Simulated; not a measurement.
Geometry relaxation of GaH$_{3}$

System: GaH$_{3}$.
Method: RKS LDA/def2-SVP.

The input holds or restrains some coordinates. It belongs to a series of runs on one base structure; here: pulled along the bonds that form and break, towards end A.

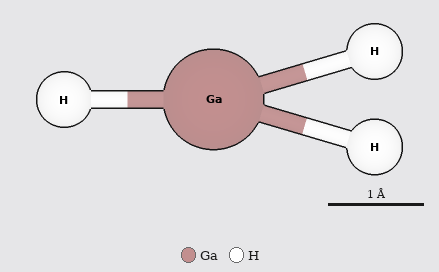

Fig. 1: The starting structure (ball-and-stick view, seen on its broad side). Sticks mark near contacts. Bond lengths as drawn: Ga–H 1.57 to 1.77 Å.

The input:
```yaml
crystal:
  periodic: [false, false, false]
  atoms:
    - { symbol: Ga, position_ang: [0.0, 0.0, 0.0] }
    - { symbol: H, position_ang: [1.2166, 0.0, 1.2856] }
    - { symbol: H, position_ang: [1.7216, 0.0, 0.4109] }
    - { symbol: H, position_ang: [-1.3596, 0.0, -0.785] }
basis:
  gaussian: { orbitals: def2-SVP }
hamiltonian:
  xc: lda
relax:
  f_tol: 0.15
  max_steps: 25
  restrain:
    - { distance: [1, 2], at: 1.86, k: 30.0 }
    - { distance: [0, 1], at: 1.57, k: 30.0 }
    - { distance: [0, 2], at: 1.57, k: 30.0 }
output:
  orbitals: {}
```

Hardware: 1 thread of Arm Neoverse V1, 24 GiB of memory available, shared host.

Command:
```bash
dft run input.yaml --threads 1 --pin off --max-ram 2048MiB --backend cpu --events-out ev --progress --plain --runs-dir out
```

Output:
```
The last accepted step is kept in [file] (removed where the run ends without a failure and the disk answers)
Engine: dft, aarch64-unknown-linux-gnu
Functional definition: SPW92
  exchange = slater_x
  correlation = pw_c
529 factors; their error is unknown
mean field evaluation 1: about -52329.9670 eV, gradient 3.3e1 eV
mean field evaluation 2: about -52327.4448 eV, gradient 5.0e1 eV
mean field evaluation 4: about -52331.4928 eV, gradient 2.5e0 eV
mean field evaluation 8: about -52331.5304 eV, gradient 1.5e-1 eV
mean field evaluation 16: about -52331.5070 eV, gradient 1.8e-5 eV
mean field evaluation 32: about -52329.9440 eV, gradient 5.0e0 eV
mean field -52331.50695570 eV, -1923.1474090526 hartree, gradient 1.8e-5 eV, S^2 0.000000; 1 other end points of the search recorded, 0 dependent functions left out
the calculation of the forces begins
reference -52331.50698476 eV, -1923.1474101207 hartree; 17, 17 occupied and 30, 30 virtual orbitals, 529 factors
relax step   1: F+E_penalty+E_count = -52331.50695570 eV  Δ(F+E_penalty+E_count) = +0.000e0 eV  max|allowed force component| = 3.030e0 eV/Å  E_restraint = 12.03689227 eV  max|allowed force component, restraints' pulls added| = 2.651e1 eV/Å  Δτ_max = 0.0000 Å  (95 SCF iters, accepted)
  distance H 1 - H 2 = 1.0100 Å
  distance Ga 0 - H 1 = 1.7700 Å
  distance Ga 0 - H 2 = 1.7700 Å
these checks for a lower state are left out or cut short: starts, cluster_reference, orbital_swaps, neighbouring_geometries, increment
529 factors; their error is unknown
mean field -52332.83853909 eV, -1923.1963438396 hartree, gradient 2.0e-5 eV, S^2 0.000000; 0 other end points of the search recorded, 0 dependent functions left out
the calculation of the forces begins
reference -52332.83856944 eV, -1923.1963449549 hartree; 17, 17 occupied and 30, 30 virtual orbitals, 529 factors
relax step   2: F+E_penalty+E_count = -52332.83853909 eV  Δ(F+E_penalty+E_count) = -1.332e0 eV  max|allowed force component| = 2.776e0 eV/Å  E_restraint = 3.81636048 eV  max|allowed force component, restraints' pulls added| = 1.543e1 eV/Å  Δτ_max = 0.1978 Å  (30 SCF iters, accepted)
  distance H 1 - H 2 = 1.3875 Å
  distance Ga 0 - H 1 = 1.6948 Å
  distance Ga 0 - H 2 = 1.6948 Å
these checks for a lower state are left out or cut short: starts, cluster_reference, orbital_swaps, neighbouring_geometries, increment
529 factors; their error is unknown
mean field -52333.99532982 eV, -1923.2388551148 hartree, gradient 7.6e-5 eV, S^2 0.000000; 0 other end points of the search recorded, 0 dependent functions left out
the calculation of the forces begins
reference -52333.99536014 eV, -1923.2388562292 hartree; 17, 17 occupied and 30, 30 virtual orbitals, 529 factors
relax step   3: F+E_penalty+E_count = -52333.99532982 eV  Δ(F+E_penalty+E_count) = -1.157e0 eV  max|allowed force component| = 2.075e0 eV/Å  E_restraint = 0.30368117 eV  max|allowed force component, restraints' pulls added| = 4.904e0 eV/Å  Δτ_max = 0.1950 Å  (27 SCF iters, accepted)
  distance H 1 - H 2 = 1.7481 Å
  distance Ga 0 - H 1 = 1.6322 Å
  distance Ga 0 - H 2 = 1.6322 Å
these checks for a lower state are left out or cut short: starts, cluster_reference, orbital_swaps, neighbouring_geometries, increment
529 factors; their error is unknown
mean field -52334.64463808 eV, -1923.2627167530 hartree, gradient 1.3e-5 eV, S^2 0.000000; 0 other end points of the search recorded, 0 dependent functions left out
the calculation of the forces begins
reference -52334.64466933 eV, -1923.2627179017 hartree; 17, 17 occupied and 30, 30 virtual orbitals, 529 factors
relax step   4: F+E_penalty+E_count = -52334.64463808 eV  Δ(F+E_penalty+E_count) = -6.493e-1 eV  max|allowed force component| = 1.665e0 eV/Å  E_restraint = 0.03986586 eV  max|allowed force component, restraints' pulls added| = 1.030e0 eV/Å  Δτ_max = 0.1738 Å  (26 SCF iters, accepted)
  distance H 1 - H 2 = 1.9113 Å
  distance Ga 0 - H 1 = 1.5661 Å
  distance Ga 0 - H 2 = 1.5661 Å
these checks for a lower state are left out or cut short: starts, cluster_reference, orbital_swaps, neighbouring_geometries, increment
529 factors; their error is unknown
mean field evaluation 64: about -52334.6985 eV, gradient 1.3e-5 eV
mean field -52334.69851619 eV, -1923.2646967371 hartree, gradient 3.0e-5 eV, S^2 0.000000; 0 other end points of the search recorded, 0 dependent functions left out
the calculation of the forces begins
reference -52334.69854752 eV, -1923.2646978887 hartree; 17, 17 occupied and 30, 30 virtual orbitals, 529 factors
relax step   5: F+E_penalty+E_count = -52334.69851619 eV  Δ(F+E_penalty+E_count) = -5.388e-2 eV  max|allowed force component| = 1.650e0 eV/Å  E_restraint = 0.07849623 eV  max|allowed force component, restraints' pulls added| = 4.366e-2 eV/Å  Δτ_max = 0.0144 Å  (23 SCF iters, accepted)
  distance H 1 - H 2 = 1.9272 Å
  distance Ga 0 - H 1 = 1.5511 Å
  distance Ga 0 - H 2 = 1.5511 Å
```

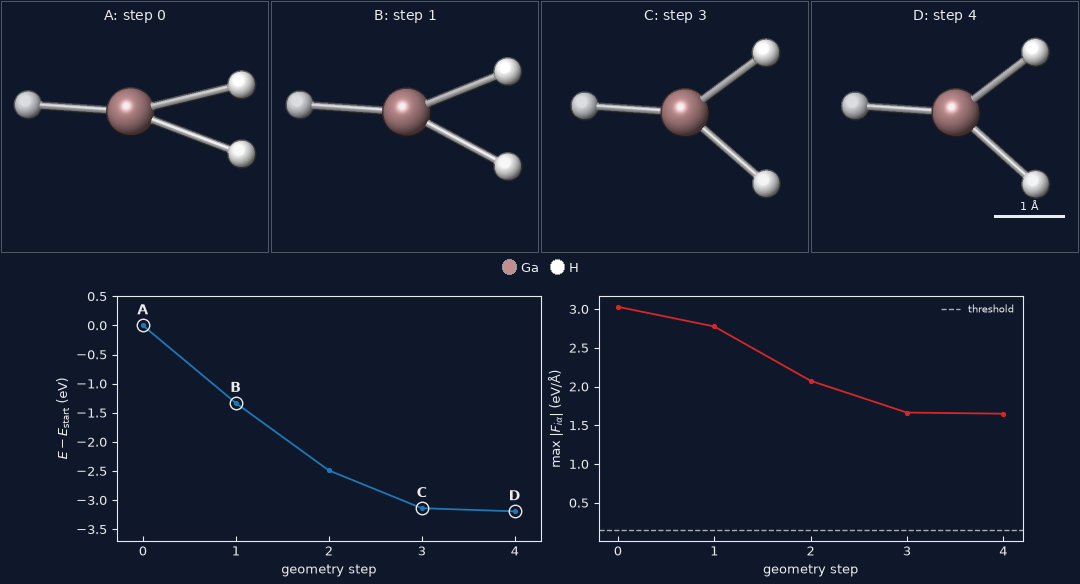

Fig. 2: Frames of the restrained relaxation (ball-and-stick view, seen at a tilt) above the curves, on which the letters mark them (the first geometry is step 0 here and step 1 in the log).

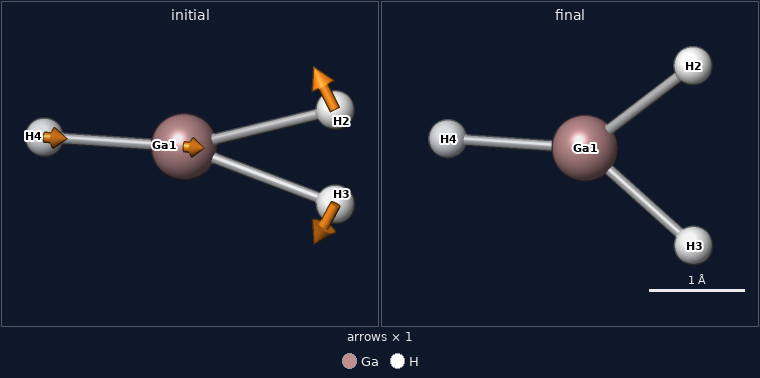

Fig. 3: Before (left) and after (right) the restrained relaxation, at one scale (ball-and-stick view, seen at a tilt). The orange arrows give the displacements, at true length. The largest moves after the best rigid fit, 0.52 Å, are those of H2 and H3. By element the largest moves are H 0.52 Å, Ga 0.23 Å. Distances before and after: Ga1–H2 1.770 → 1.551 Å, Ga1–H4 1.570 → 1.539 Å. Among the angles that change: H2–Ga1–H3 33.2° → 76.8°, H2–Ga1–H4 163.4° → 141.6°. Over 4 geometry steps the energy falls by 3.192 eV. Largest force component: 3 eV/Å at the start, 1.7 eV/Å at the end. (Atoms are counted from 1 in the order of the input.)

```
529 factors; their error is unknown
mean field -52334.69851619 eV, -1923.2646967371 hartree, gradient 3.0e-5 eV, S^2 0.000000; 1 other end points of the search recorded, 0 dependent functions left out
the calculation of the forces begins
reference -52334.69854752 eV, -1923.2646978887 hartree; 17, 17 occupied and 30, 30 virtual orbitals, 529 factors
Total energy: -52334.69854752 eV, -1923.2646978887 hartree
Atom 0 at     0.201575    -0.000000     0.116393 Å, force     0.811327    -0.000000     0.468460 eV/Å
Atom 1 at     0.772396     0.000000     1.558690 Å, force    -1.224972     0.000000     1.178934 eV/Å
Atom 2 at     1.736063     0.000000    -0.110330 Å, force     0.408575     0.000000    -1.650310 eV/Å
Atom 3 at    -1.131435     0.000000    -0.653253 Å, force     0.005069     0.000000     0.002916 eV/Å
Dipole moment:    -0.183619     0.000000    -0.106021 e Å
```

Trajectory as extended XYZ (Å, eV, eV/Å), 5 frames, from step=1 to step=5:
```
4
Properties=species:S:1:pos:R:3:forces:R:3 step=1 energy=-52331.50696
Ga    0.0000    0.0000    0.0000    1.9886   0.0000   1.1478
H     1.2166    0.0000    1.2856   -2.6680   0.0000   1.4380
H     1.7216    0.0000    0.4109   -0.0887   0.0000  -3.0295
H    -1.3596    0.0000   -0.7850    0.7681   0.0000   0.4437
4
Properties=species:S:1:pos:R:3:forces:R:3 step=2 energy=-52332.83854
Ga    0.0786    0.0000    0.0454    1.7028   0.0000   0.9832
H     1.0708    0.0000    1.4194   -2.5878   0.0000   1.0705
H     1.7646    0.0000    0.2178   -0.3666   0.0000  -2.7764
H    -1.3354    0.0000   -0.7710    1.2516   0.0000   0.7227
4
Properties=species:S:1:pos:R:3:forces:R:3 step=3 energy=-52333.99533
Ga    0.1598    0.0000    0.0923    0.8653   0.0000   0.4996
H     0.9165    0.0000    1.5385   -1.9569   0.0000   0.7610
H     1.7906    0.0000    0.0246   -0.3194   0.0000  -2.0752
H    -1.2883    0.0000   -0.7439    1.4110   0.0000   0.8147
4
Properties=species:S:1:pos:R:3:forces:R:3 step=4 energy=-52334.64464
Ga    0.1891    0.0000    0.1092    1.1887   0.0000   0.6863
H     0.7858    0.0000    1.5572   -1.3316   0.0000   1.0233
H     1.7415    0.0000   -0.0980    0.2204   0.0000  -1.6648
H    -1.1379    0.0000   -0.6570   -0.0775   0.0000  -0.0447
4
Properties=species:S:1:pos:R:3:forces:R:3 step=5 energy=-52334.69852
Ga    0.2016    0.0000    0.1164    0.8113   0.0000   0.4685
H     0.7724    0.0000    1.5587   -1.2250   0.0000   1.1789
H     1.7361    0.0000   -0.1103    0.4086   0.0000  -1.6503
H    -1.1314    0.0000   -0.6533    0.0051   0.0000   0.0029
```

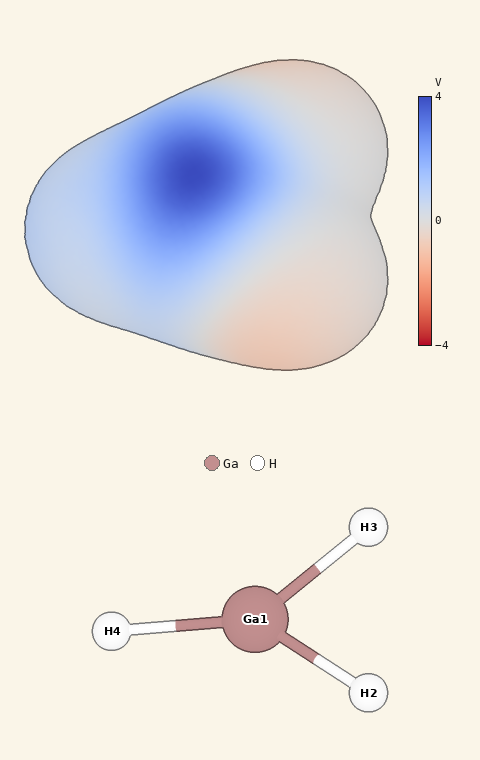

Fig. 4: The molecular electrostatic potential painted on the density surface at 0.004 e/bohr³, seen at a tilt; the colour scale runs from red (negative) to blue (positive). The bare structure is drawn below in the same view.

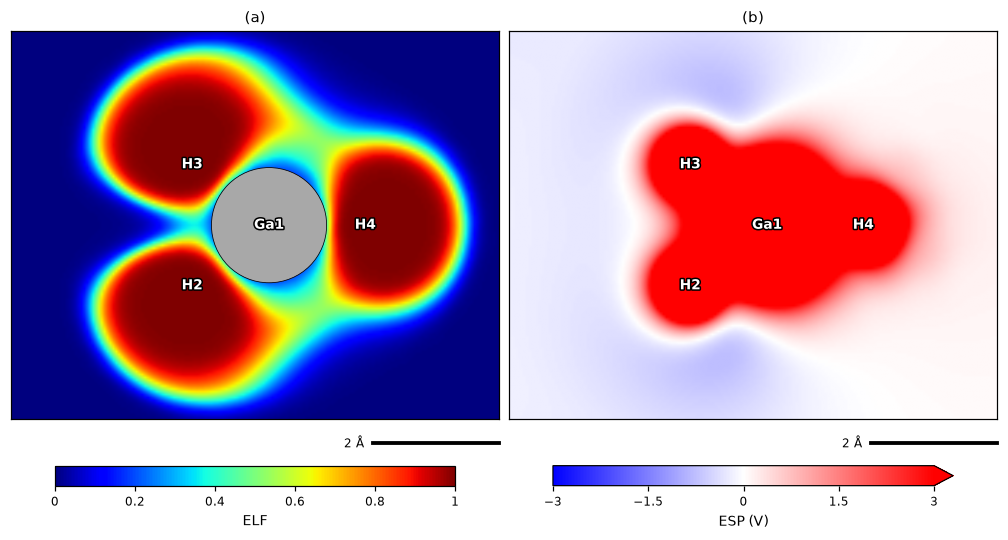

Fig. 5: (a) electron localisation function; (b) electrostatic potential on the molecular plane. Grey discs, where drawn, cover atomic cores. Atoms in the plane: Ga and H. Ga–H (1.54 Å): the ELF climbs to about 1 towards the hydrogen, as it does in any bond to H.

Results in brief:

```csv
quantity,value
outcome,converged under the restraints of the input
total energy,−52334.6985 eV
mean-field energy,−52334.6985 eV
"largest force (length of the vector) at the end, held atoms and coordinates included",1.700 eV/Å
wall time,3.6 s
peak memory,0.088 GiB
```
